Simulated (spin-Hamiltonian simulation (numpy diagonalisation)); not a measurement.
# Muonium with an anisotropic coupling

Computed from the exact levels of a muon and an electron spin that couple to one another. The muon's hyperfine coupling is 414 MHz along its axis and 303 MHz across it; the field makes 0° with the axis. In the right-hand plot larger points have a larger amplitude, and those under 0.02 are left out.

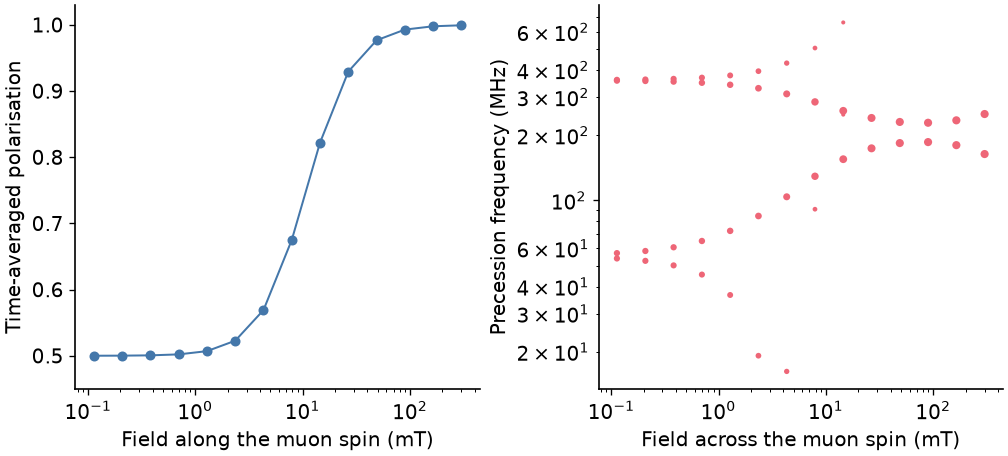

At the lowest field the muon keeps 50 % of its polarisation on average; at 300 mT along its spin it keeps 100 %. The field decouples it from the electron. At 300 mT across the spin two frequencies remain, 163.62 and 250.38 MHz. Their sum, 414.0 MHz, is the coupling for this field direction, √(A∥² cos²θ + A⊥² sin²θ).
